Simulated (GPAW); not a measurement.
# Where the electrons go in WC

WC, hexagonal, space group P6̄m2 (No. 187), a = 2.922 Å and c = 2.846 Å. The map shows the electron density less that of free, spherical, neutral atoms set at the same places, in a plane through a W atom and its nearest C neighbour. It comes from a PBE density from GPAW (a 550 eV cutoff and 9 × 9 × 8 k-points). The cell and the atoms were relaxed with PBE first. Red marks more electrons than in the free atoms, blue fewer; grey discs hide the 0.65 Å about each nucleus in or near the plane.

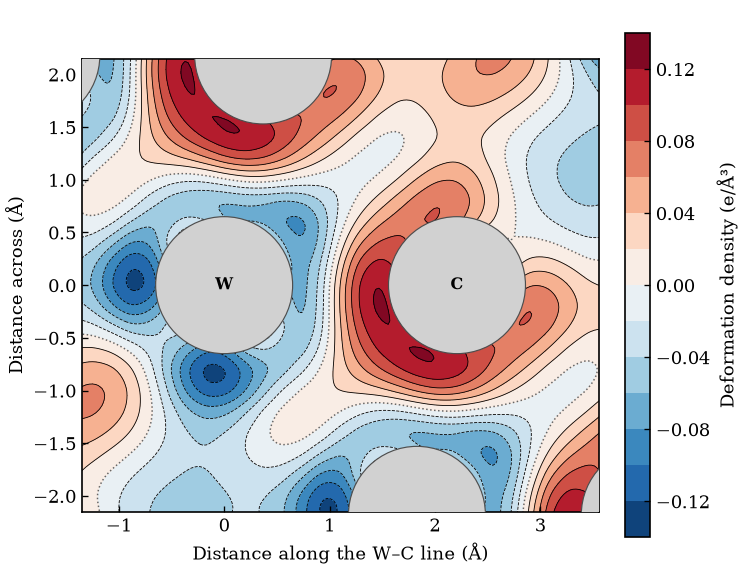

W and C are 2.21 Å apart. Along the line between them the deformation density peaks 0.75 Å from C, at 0.127 e/Å³; halfway it is 0.045 e/Å³. A shell of extra density surrounds C, while W is ringed by a deficit. Counted over the region closer to an atom than to any other, the charges are C −0.35 e and W +0.35 e (positive where electrons were lost). Charges counted in this way are much smaller than oxidation numbers.

Unless a measurement is named, the values are calculated.

The run (GPAW, SCF and density, PBE, WC, 2 atoms, k-mesh 8×9×9, cutoff 550 eV) took 4.6 s on 4 MPI ranks of Arm Neoverse V2, shared host.
